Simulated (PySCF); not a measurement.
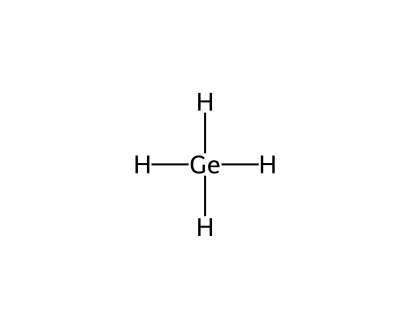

The drawing above gives the connectivity. Computed geometry: PBE0-D3(BJ)/def2-SVP optimisation. No frequency run is at hand to confirm it as a minimum.

What does the molecule look like in three dimensions?

The molecule is GeH₄. SMILES: `[GeH4]`. The point group is Td. Coordination: 1 Ge tetrahedral.

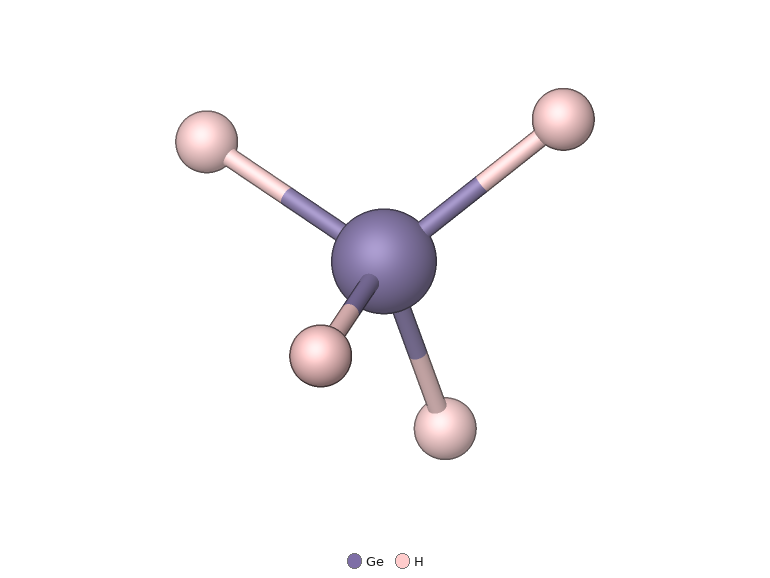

The PBE0-D3(BJ)/def2-SVP geometry optimisation behind this (5 atoms in its input) needed 2.5 s (wall time) on one thread of Arm Neoverse V2, with a peak memory of 0.27 GiB. The host was shared with other jobs, which can slow a run.
